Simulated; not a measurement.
# Where in k electrons pass: W(110) / 3 x (3 Nb(110), 3 W(110)) / W(110)

Electrons pass W(110) / 3 x (3 Nb(110), 3 W(110)) / W(110) along the stacking direction (PBE). Each point is one wave vector in the plane, which is kept on the way through; one spin is counted, at 0.01 eV from the Fermi level. The mesh has 28 × 28 points. All parts share one lattice in the plane, so those that would have another are stretched or squeezed there. The atoms stand where they were built, without relaxation. Spin–orbit coupling is left out.

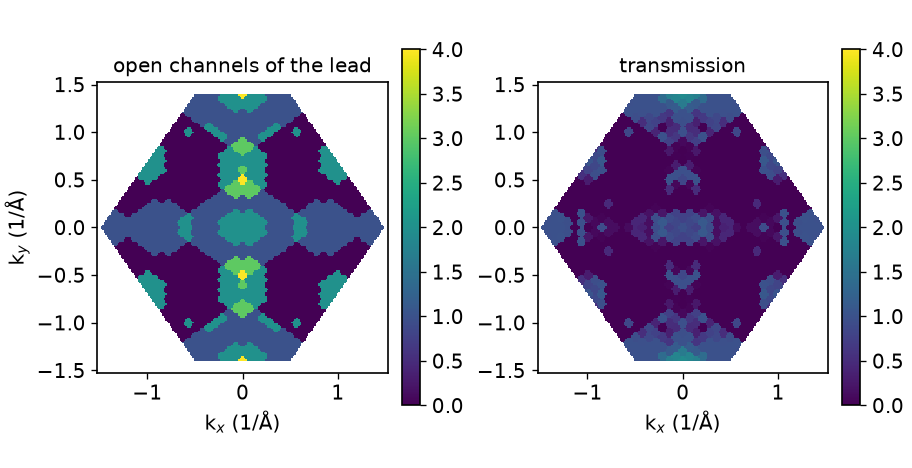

Averaged over the zone the lead offers 0.84 channels a cell and 0.31 passes, 37 %. Over 43 % of the zone the lead has no channel at this energy, so nothing can pass there.

Values given without a source come from calculations.

Measured cost: 7.4 min on 4 threads of AMD EPYC 7B13 (Zen 3), shared host (SCF and transmission, PBE, Nb3W5, 24 atoms, k-mesh 14×14×1, cutoff 420 eV).
